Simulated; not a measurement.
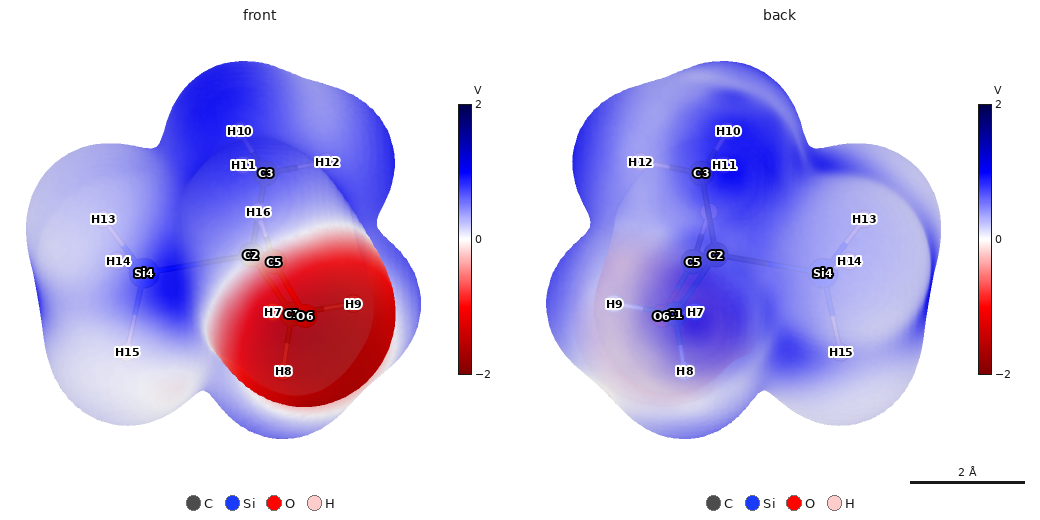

The picture shows: C4H10OSi. The electrostatic potential painted on the density surface at 0.002 e/bohr³, seen from the front and from behind; the colour scale runs from red (negative) to blue (positive).

Computed with RKS PBE0/6-31G*.

```csv
atom,x (Å),y (Å),z (Å)
C,-0.8805,-1.0006,0.8480
C,-0.0193,0.0744,0.1847
C,1.4753,-0.1025,0.4925
Si,-0.2544,-0.0116,-1.7164
C,-0.4642,1.4517,0.5905
O,-1.5239,1.7165,1.1097
H,-0.6060,-2.0017,0.4976
H,-1.9437,-0.8376,0.6508
H,-0.7446,-0.9747,1.9365
H,2.0809,0.7061,0.0657
H,1.8532,-1.0493,0.0921
H,1.6458,-0.1118,1.5768
H,0.5078,1.0808,-2.3861
H,0.2755,-1.3245,-2.1814
H,-1.6937,0.1027,-2.0744
H,0.2689,2.2596,0.3579
```

Which sites attract a positive test charge, and which a negative one?

Answer. A positive charge is drawn to the negative regions and a negative charge to the positive ones. The most negative region (about −1.6 V) lies over O6, the most positive (about +1.0 V) over Si4, C5, H10 and H11. O6 is a likely acceptor of a hydrogen bond.

Time and hardware: the PBE0/6-31G* relaxation behind this (16 atoms in its input) took 36 s on 2 threads of Intel Xeon Platinum 8488C (Sapphire Rapids), with a peak memory of 0.31 GiB. The host was shared, and the program was a development build.
